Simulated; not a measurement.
```xyz
8
charge 0, multiplicity 1
Cl    0.8042   -1.3988    3.2108
Al    0.9393   -2.3498    1.2686
C     0.4724    0.8607    0.3017
C    -0.5868    0.0999    0.0552
H     1.1663    1.1386   -0.4844
H     0.6872    1.2244    1.3001
H    -0.8082   -0.2661   -0.9416
H    -1.2894   -0.1594    0.8411
```

Describe the molecule in this file.

It has 8 atoms: 2 carbon, 4 hydrogen, 1 aluminium and 1 chlorine (C2H4AlCl). Judged by distances it falls into 2 fragments: AlCl, C2H4. This geometry has C1 symmetry. Coordination: 2 C trigonal planar.

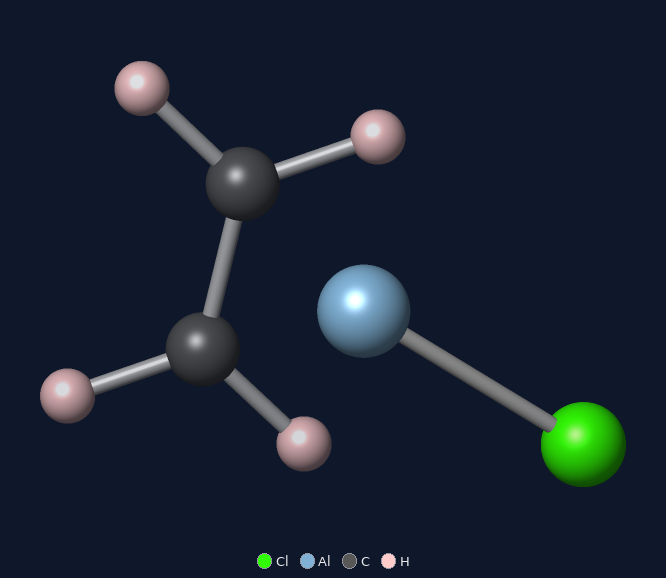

The picture comes from a calculation with the program.

Timing: the CCSD(T)/def2-TZVPP run behind this (8 atoms in its input) needed 48 s on 2 threads of Arm Neoverse V2. The host was shared, and the program was a development build.
